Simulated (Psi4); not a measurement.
# AlPH6 (Al(PH3)H3): PBE0/aug-cc-pVDZ

Aim: the vertical singlet–triplet gap of AlPH6 (Al(PH3)H3) at PBE0/aug-cc-pVDZ, from 2 runs. 

The results are computed with Psi4 1.11.

4 further runs of the same task are left out: 3 that didn't finish, 1 set aside as unsound or not needed.

## 1. The system as given

AlPH6: 8 atoms, total charge 0, spin state singlet. SMILES: `[H][Al]([H])([H])<-[PH3]`. The shape comes from GFN2-xTB, which is rough for such elements, and wasn't checked as a minimum.

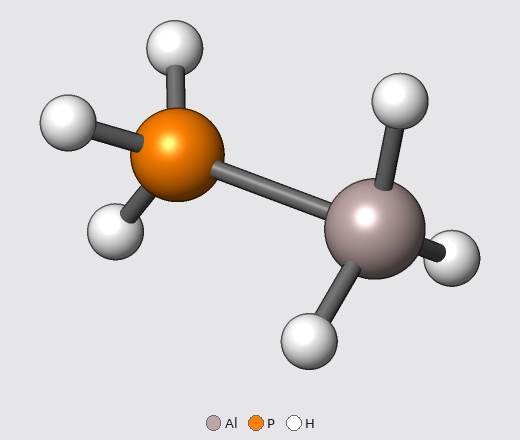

Viewed from a chosen angle; aluminium light grey, phosphorus orange, hydrogen white.

## 2. A single-point energy at PBE0/aug-cc-pVDZ

Input file alh6p.xyz:

```xyz
8
AlH6P
Al    -0.004720     0.010610    -1.471770
P     -0.004240    -0.001220     1.038800
H      0.670990     0.952590     1.777140
H      0.509580    -1.071000     1.747700
H     -1.162200     0.080150     1.789520
H      1.557000    -0.010290    -1.624410
H     -0.766580     1.371240    -1.623740
H     -0.799830    -1.332080    -1.633240
```

Input file alh6p_ase.py:

```python
import numpy as np
from ase.calculators.psi4 import Psi4
from ase.io import read

mol = read('alh6p.xyz')
calc = Psi4(atoms=mol, method='pbe0', basis='aug-cc-pVDZ', memory='1600MB', num_threads=1, charge=0, multiplicity=1, label='alh6p', reference='rks')
calc.psi4.set_options({'puream': True, 'e_convergence': 1e-09, 'd_convergence': 1e-08, 'scf_type': 'pk', 'dft_radial_points': 99, 'dft_spherical_points': 590})
mol.calc = calc

print(f'energy: {mol.get_potential_energy():.6f} eV')
```

On the command line:

```console
python alh6p_ase.py
```

alh6p.dat:

```text
=> Loading Basis Set <=

    Name: AUG-CC-PVDZ
    Role: ORBITAL
    Keyword: BASIS

         ---------------------------------------------------------
                                   SCF
                              RKS Reference
                        1 Threads,   1525 MiB Core
         ---------------------------------------------------------

  ==> Geometry <==

    Molecular point group: c1
    Full point group: C1

    Geometry (in Angstrom), charge = 0, multiplicity = 1:

       Center              X                  Y                   Z               Mass
    ------------   -----------------  -----------------  -----------------  -----------------
         AL          -0.000819332482     0.006875402319    -1.360856447522    26.981538530000
         P           -0.000339332482    -0.004954597681     1.149713552478    30.973761998420
         H            0.674890667518     0.948855402319     1.888053552478     1.007825032230
         H            0.513480667518    -1.074734597681     1.858613552478     1.007825032230
         H           -1.158299332482     0.076415402319     1.900433552478     1.007825032230
         H            1.560900667518    -0.014024597681    -1.513496447522     1.007825032230
         H           -0.762679332482     1.367505402319    -1.512826447522     1.007825032230
         H           -0.795929332482    -1.335814597681    -1.522326447522     1.007825032230

  Running in c1 symmetry.

  Rotational constants: A =      1.46368  B =      0.14744  C =      0.14744 [cm^-1]
  Rotational constants: A =  43880.11362  B =   4420.19576  C =   4420.02861 [MHz]
  Nuclear repulsion =   87.776779275594706

  Charge       = 0
  Multiplicity = 1
  Electrons    = 34
  Nalpha       = 17
  Nbeta        = 17

  ==> Algorithm <==

  SCF Algorithm Type is PK.
  DIIS enabled.
  MOM disabled.
  Fractional occupation disabled.
  Guess Type is SAD.
  Energy threshold   = 1.00e-09
  Density threshold  = 1.00e-08
  Integral threshold = 1.00e-12

  ==> Primary Basis <==

  Basis Set: AUG-CC-PVDZ
    Blend: AUG-CC-PVDZ
    Number of shells: 52
    Number of basis functions: 108
    Number of Cartesian functions: 112
    Spherical Harmonics?: true
    Max angular momentum: 2

  ==> DFT Potential <==

   => LibXC <=

    Version 7.1.2

   => Composite Functional: PBE0 <=

    PBE0 Hyb-GGA Exchange-Correlation Functional

    Deriv               =              1
    GGA                 =           TRUE
    Meta                =          FALSE

    Exchange Hybrid     =           TRUE
    MP2 Hybrid          =          FALSE

   => Exchange Functionals <=

    0.7500   Perdew, Burke & Ernzerhof

   => Exact (HF) Exchange <=

    0.2500               HF

   => Correlation Functionals <=

    1.0000   Perdew, Burke & Ernzerhof

   => LibXC Density Thresholds  <==

    XC_HYB_GGA_XC_PBEH:  1.00E-15

   => Molecular Quadrature <=

    Radial Scheme          =       TREUTLER
    Pruning Scheme         =           NONE
    Nuclear Scheme         =       TREUTLER

    Blocking Scheme        =         OCTREE
    BS radius alpha        =              1
    Pruning alpha          =              1
    Radial Points          =             99
    Spherical Points       =            590
    Total Points           =         450386
    Total Blocks           =           3230
    Max Points             =            256
    Max Functions          =            108
    Weights Tolerance      =       1.00E-15

  ==> Integral Setup <==

  Using in-core PK algorithm.
   Calculation information:
      Number of atoms:                   8
      Number of AO shells:              52
      Number of primitives:            148
      Number of atomic orbitals:       112
      Number of basis functions:       108

      Integral cutoff                 1.00e-12
      Number of threads:                 1

  Performing in-core PK
  Using 34650882 doubles for integral storage.
  We computed 948757 shell quartets total.
  Whereas there are 950131 unique shell quartets.

  ==> DiskJK: Disk-Based J/K Matrices <==

    J tasked:                  Yes
    K tasked:                  Yes
    wK tasked:                  No
    Memory [MiB]:             1037
    Schwarz Cutoff:          1E-12

  Cached 7.7% of DFT collocation blocks in 0.101 [GiB].

  Minimum eigenvalue in the overlap matrix is 2.2066237415E-04.
  Reciprocal condition number of the overlap matrix is 2.3145822732E-05.
    Using symmetric orthogonalization.

  ==> Pre-Iterations <==

  SCF Guess: Superposition of Atomic Densities via on-the-fly atomic UHF (no occupation information).

   -------------------------
    Irrep   Nso     Nmo
   -------------------------
     A        108     108
   -------------------------
    Total     108     108
   -------------------------

  ==> Iterations <==

                        Total Energy        Delta E     RMS |[F,P]|

   @RKS iter SAD:  -586.65107877110245   -5.86651e+02   0.00000e+00
   @RKS iter   1:  -587.03028064276759   -3.79202e-01   2.51557e-03 DIIS/ADIIS
   @RKS iter   2:  -587.07189755474690   -4.16169e-02   1.58304e-03 DIIS/ADIIS
   @RKS iter   3:  -587.09380874745818   -2.19112e-02   2.74016e-04 DIIS/ADIIS
   @RKS iter   4:  -587.09451881114069   -7.10064e-04   2.98382e-05 DIIS
   @RKS iter   5:  -587.09452798476218   -9.17362e-06   6.13602e-06 DIIS
   @RKS iter   6:  -587.09452835278046   -3.68018e-07   1.11116e-06 DIIS
   @RKS iter   7:  -587.09452836353842   -1.07580e-08   1.69029e-07 DIIS
   @RKS iter   8:  -587.09452836388050   -3.42084e-10   1.83331e-08 DIIS
   @RKS iter   9:  -587.09452836388346   -2.95586e-12   7.24950e-09 DIIS
  Energy and wave function converged.

  ==> Post-Iterations <==

   Electrons on quadrature grid:
      Ntotal   =   33.9999912152 ; deviation = -8.785e-06

    Orbital Energies [Eh]
    ---------------------

    Doubly Occupied:

       1A    -77.278284     2A    -56.128328     3A     -6.666292
       4A     -4.801889     5A     -4.801887     6A     -4.798540
       7A     -4.145203     8A     -2.678510     9A     -2.672556
      10A     -2.672539    11A     -0.723161    12A     -0.446714
      13A     -0.446603    14A     -0.442333    15A     -0.328983
      16A     -0.290479    17A     -0.290317

    Virtual:

      18A     -0.022285    19A     -0.004235    20A     -0.004115
      21A      0.011135    22A      0.019371    23A      0.019420
      24A      0.027297    25A      0.046091    26A      0.047751
      27A      0.047879    28A      0.052523    29A      0.052753
      30A      0.072107    31A      0.087438    32A      0.087452
      33A      0.093814    34A      0.105136    35A      0.105686
      36A      0.105765    37A      0.124482    38A      0.124784
      39A      0.170838    40A      0.205685    41A      0.207593
      42A      0.216064    43A      0.216318    44A      0.241991
      45A      0.242749    46A      0.254372    47A      0.268828
      48A      0.270363    49A      0.270659    50A      0.276110
      51A      0.276207    52A      0.315677    53A      0.331295
      54A      0.332821    55A      0.360129    56A      0.371583
      57A      0.372038    58A      0.391017    59A      0.423920
      60A      0.424167    61A      0.426243    62A      0.447549
      63A      0.448510    64A      0.466821    65A      0.504254
      66A      0.556593    67A      0.558358    68A      0.582358
      69A      0.583286    70A      0.598554    71A      0.624078
      72A      0.624452    73A      0.701397    74A      0.726393
      75A      0.729942    76A      0.742933    77A      0.743372
      78A      0.757472    79A      0.800921    80A      0.801027
      81A      0.828405    82A      0.878060    83A      0.880130
      84A      0.950956    85A      1.033574    86A      1.035544
      87A      1.072502    88A      1.080364    89A      1.080957
      90A      1.326053    91A      1.492382    92A      1.586551
      93A      1.587391    94A      1.628003    95A      1.739667
      96A      1.740643    97A      1.742419    98A      1.768357
      99A      1.768799   100A      1.777288   101A      1.778086
     102A      1.824039   103A      1.891169   104A      2.042927
     105A      2.042979   106A      2.080390   107A      2.133908
     108A      2.134604

    Final Occupation by Irrep:
              A
    DOCC [    17 ]
    NA   [    17 ]
    NB   [    17 ]

  @RKS Final Energy:  -587.09452836388346

   => Energetics <=

    Nuclear Repulsion Energy =             87.7767792755947056
    One-Electron Energy =                -987.0393275174993732
    Two-Electron Energy =                 345.3101112999319184
    DFT Exchange-Correlation Energy =     -33.1420914219106209
    Empirical Dispersion Energy =           0.0000000000000000
    VV10 Nonlocal Energy =                  0.0000000000000000
    Total Energy =                       -587.0945283638834553

Computation Completed

Properties will be evaluated at   0.000000,   0.000000,   0.000000 [a0]

Properties computed using the SCF density matrix

 Multipole Moments:

 ------------------------------------------------------------------------------------
     Multipole            Electronic (a.u.)      Nuclear  (a.u.)        Total (a.u.)
 ------------------------------------------------------------------------------------

 L = 1.  Multiply by 2.5417464519 to convert [e a0] to [Debye]
 Dipole X            :         -0.0308593            0.0314123            0.0005530
 Dipole Y            :          0.0253831           -0.0316271           -0.0062440
 Dipole Z            :          0.2719081            1.2340304            1.5059385
 Magnitude           :                                                    1.5059515

 ------------------------------------------------------------------------------------

	total time  =         39 seconds =       0.65 minutes
```

The script printed:

```text
energy: -15975.655844 eV
```

Run time: 42 s. Hardware: 1 thread of AMD EPYC 7R43 (Zen 3), shared host; peak memory 0.75 GiB.

(Part 1 of 2 ends here.)
